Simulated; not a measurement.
C₃H₉AlO (SMILES CC[CH2][AlH][OH])

Input file:

```
crystal:
  periodic: [false, false, false]
  atoms:
    - {symbol: C, position_ang: [-1.545903, -0.221375, -1.620923]}
    - {symbol: C, position_ang: [-0.908817, 0.030279, -0.261693]}
    - {symbol: C, position_ang: [-1.634493, -0.664730, 0.891854]}
    - {symbol: Al, position_ang: [-0.905753, -0.414427, 2.685363]}
    - {symbol: O, position_ang: [0.493763, 0.553779, 2.840885]}
    - {symbol: H, position_ang: [-2.589342, 0.133516, -1.642569]}
    - {symbol: H, position_ang: [-1.001689, 0.291314, -2.429924]}
    - {symbol: H, position_ang: [-1.562557, -1.297629, -1.858817]}
    - {symbol: H, position_ang: [-0.866307, 1.116893, -0.073047]}
    - {symbol: H, position_ang: [0.145870, -0.293903, -0.286199]}
    - {symbol: H, position_ang: [-2.696939, -0.350181, 0.919603]}
    - {symbol: H, position_ang: [-1.687971, -1.756270, 0.706665]}
    - {symbol: H, position_ang: [-1.542067, -1.060860, 3.995147]}
    - {symbol: H, position_ang: [0.943185, 0.749855, 3.664313]}
basis:
  gaussian:
    orbitals: def2-SVPD
output:
  forces: true
  orbitals: {seedname: orbitals}
hamiltonian:
  xc: {name: PBE0}
```

Run with:

```sh
dft run input.yaml --threads 2 --pin off --max-ram 4350MiB --events-out events.jsonl --progress --plain --runs-dir runs
```

Geometry: PBE0-D3(BJ)/def2-SVP.

The calculation used isolated molecule in a Gaussian basis; Kohn-Sham density functional theory, functional PBE0.

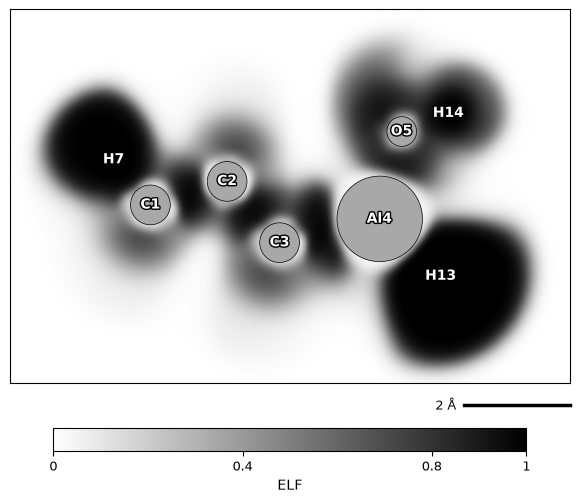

Figure 1. ELF on the plane of atoms Al4, O5 and H14. Grey discs cover the atomic cores.

> What does the map show?

Atoms in the plane: C, Al, O and H.
C–C (1.52 Å): the ELF peaks at about 0.95 between the atoms (localised, covalent bonding).
Al–O (1.71 Å): the ELF peaks at about 0.90 in the valence shell of O, 0.6 Å from its nucleus, and is about 0.35 at the midpoint.
C–Al (1.95 Å): the ELF peaks at about 0.95 between the atoms; a polar covalent bond.
O–H (0.96 Å): the ELF climbs to about 1 towards the hydrogen, as it does in any bond to H: a covalent bond by its length.
C–H (1.10 Å): the ELF climbs to about 1 towards the hydrogen (a covalent bond by its length).
The ELF also peaks beside O5, away from the bonds: lone-pair regions.

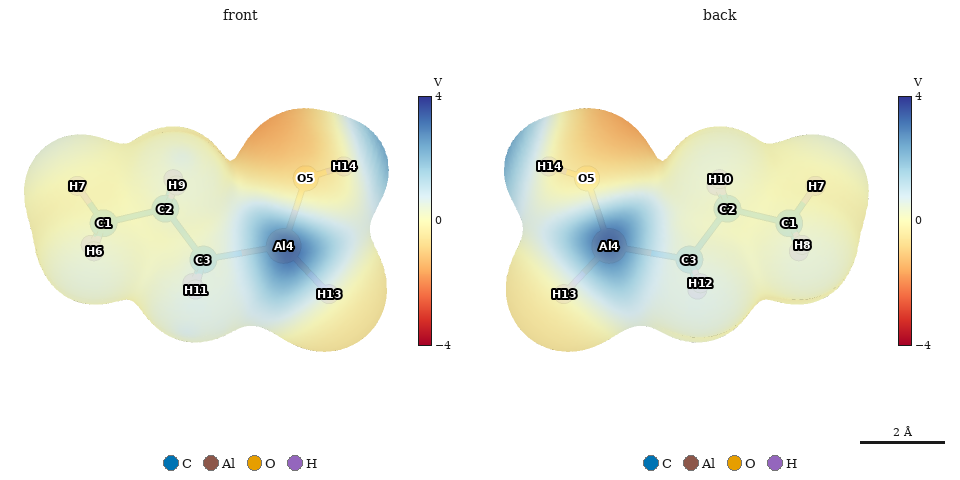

Figure 2. The molecular electrostatic potential painted on the density surface at 0.002 e/bohr³, seen from the front and from behind; red is negative and blue positive.

> Describe the electrostatic potential map.

The most negative region (about −1.6 V) lies over O5, the most positive (about +3.1 V) over Al4. O5 is a likely acceptor of a hydrogen bond.

> How polar is the molecule by this calculation?

Its dipole moment is 0.58 D.

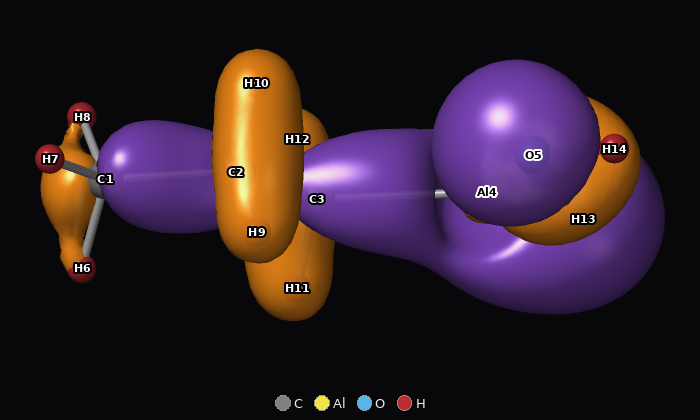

Figure 3. The HOMO−1 at ±0.1 Å⁻³ᐟ² (orange and purple are the two phases), seen from one side.

> Describe this orbital and give its energy.

Its weight (Hirshfeld) is mainly on O5 (about 40 %), Al4 (about 20 %), H13 (about 15 %) and C3 (about 5 %). Its energy is −8.91 eV.

Timing: the run behind this (14 atoms in its input) took 14 s (wall time) on 2 threads of Intel Xeon at 2.5 GHz (Skylake/Cascade Lake). The host was shared, and the program was a development build.
